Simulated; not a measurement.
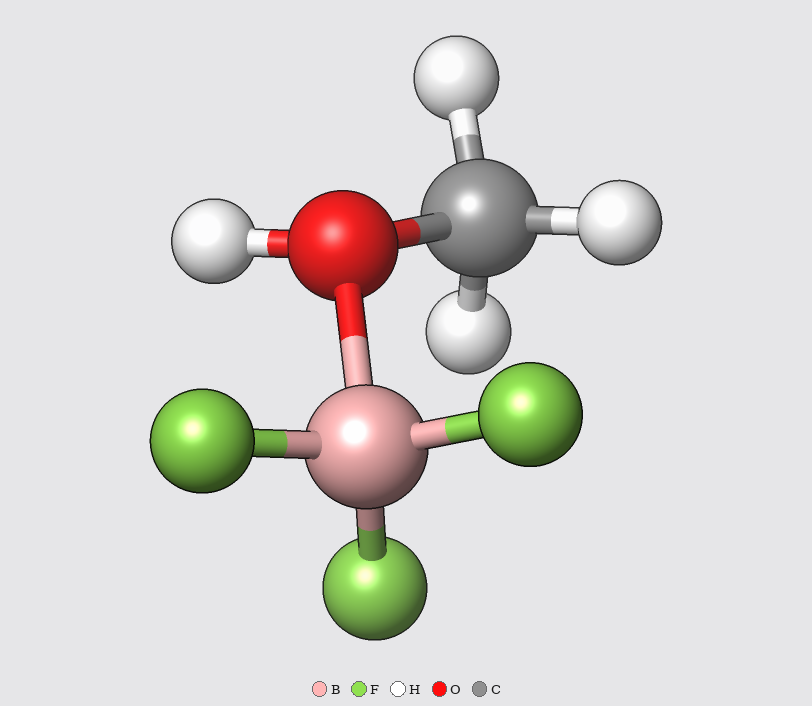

A ball-and-stick model of a molecule.

The geometry was computed by an optimisation with PBE0-D4/def2-TZVP.

Q: Count the atoms of each element.

A: CH₄BF₃O, 10 atoms: 1 carbon, 4 hydrogen, 1 boron, 3 fluorine and 1 oxygen.

Q: How many atoms are distinct by symmetry?

A: 10: 1 B, 1 F, 1 F, 1 F, 1 H, 1 O, 1 C, 1 H, 1 H, 1 H.

Q: How many bonds of each kind are drawn?

A: 3 B–F, 3 C–H, 1 O–H, 1 C–O, 1 B–O. Sticks follow a distance rule.

Q: Which point group does it belong to?

A: C1.

Run time: the PBE0-D4/def2-TZVP run behind this (10 atoms in its input) took 32 s (wall time) on 8 threads of Arm Neoverse V1. The host was shared, so the time is rough. The program was a development build.
